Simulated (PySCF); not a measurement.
```yaml
atoms:
  - { symbol: Ti, position_ang: [-1.6747, -0.0441, -1.6045] }
  - { symbol: N, position_ang: [-1.4373, 0.1434, 0.6881] }
  - { symbol: C, position_ang: [-1.2835, 1.3412, 1.2594] }
  - { symbol: C, position_ang: [-1.2164, 1.5007, 2.6394] }
  - { symbol: C, position_ang: [-1.3175, 0.3733, 3.4500] }
  - { symbol: C, position_ang: [-1.4821, -0.8715, 2.8485] }
  - { symbol: C, position_ang: [-1.5357, -0.9423, 1.4607] }
  - { symbol: H, position_ang: [-1.2216, 2.1842, 0.5673] }
  - { symbol: H, position_ang: [-1.0908, 2.4978, 3.0649] }
  - { symbol: H, position_ang: [-1.2719, 0.4640, 4.5381] }
  - { symbol: H, position_ang: [-1.5707, -1.7831, 3.4421] }
  - { symbol: H, position_ang: [-1.6636, -1.8863, 0.9263] }
  - { symbol: F, position_ang: [-1.5214, -0.2005, -3.3361] }
  - { symbol: N, position_ang: [0.6324, -0.1631, -1.4563] }
  - { symbol: C, position_ang: [1.2383, -1.3445, -1.3080] }
  - { symbol: C, position_ang: [2.6232, -1.4705, -1.2878] }
  - { symbol: C, position_ang: [3.4024, -0.3255, -1.4303] }
  - { symbol: C, position_ang: [2.7649, 0.9021, -1.5891] }
  - { symbol: C, position_ang: [1.3746, 0.9393, -1.5961] }
  - { symbol: H, position_ang: [0.5694, -2.2023, -1.2092] }
  - { symbol: H, position_ang: [3.0764, -2.4558, -1.1653] }
  - { symbol: H, position_ang: [4.4934, -0.3895, -1.4208] }
  - { symbol: H, position_ang: [3.3328, 1.8265, -1.7084] }
  - { symbol: H, position_ang: [0.8137, 1.8686, -1.7178] }
  - { symbol: F, position_ang: [-3.3980, 0.0660, -1.3496] }
  - { symbol: F, position_ang: [-1.2927, 1.7238, -1.5000] }
  - { symbol: F, position_ang: [-1.4961, -1.7976, -1.1851] }
```

Geometry: PBE0-D3(BJ)/def2-SVP.

Computed with PySCF, CAM-B3LYP/def2-SVPD, SCF density, gas phase.

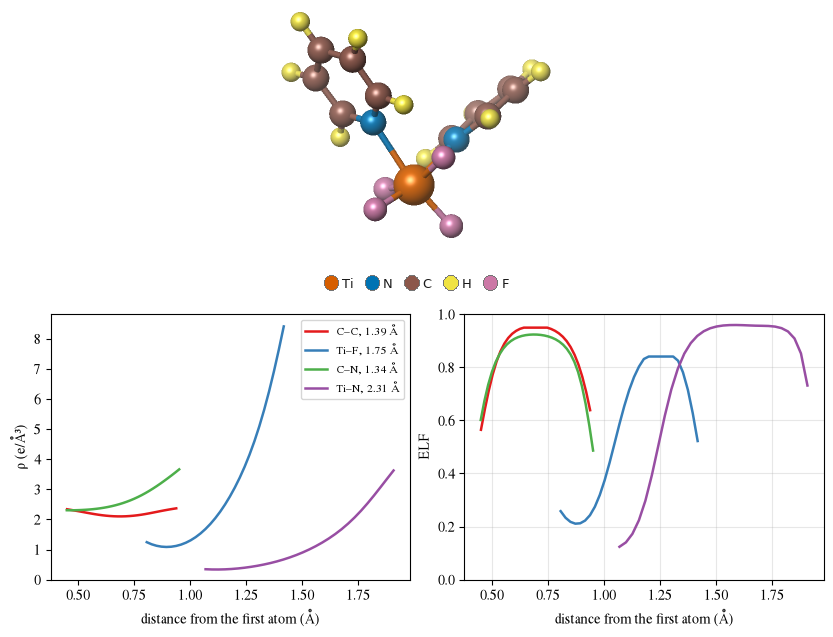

C₁₀H₁₀F₄N₂Ti (SMILES [F][Ti]([F])([F])([F])(<-[n]1ccccc1)<-[n]1ccccc1). Electron density and ELF along straight lines between neighbouring atoms. The curves leave out the atomic cores. The structure is drawn too.

> Compare the contacts.

C–C (1.39 Å): ρ is about 2.1 e/Å³ halfway; the ELF peaks at about 0.95 between the atoms (localised, covalent bonding).
Ti–F (1.75 Å): the density is about 1.1 e/Å³ at the midpoint; the ELF peaks at about 0.85 in the valence shell of F, 0.5 Å from its nucleus, and drops to about 0.20 between the two atoms.
C–N (1.34 Å): the density is about 2.5 e/Å³ at the midpoint; the ELF peaks at about 0.90 between the atoms: a covalent bond.
Ti–N (2.31 Å): ρ at the midpoint is about 0.34 e/Å³; the ELF peaks at about 0.95 in the valence shell of N, 0.7 Å from its nucleus, and is about 0.20 at the midpoint.

Cost: the TDDFT CAM-B3LYP/def2-SVPD run behind this (27 atoms in its input) took 9.5 min of wall time on 2 threads of Intel Xeon Platinum 8259CL, with a peak memory of 4.5 GiB. The host was shared with other jobs.
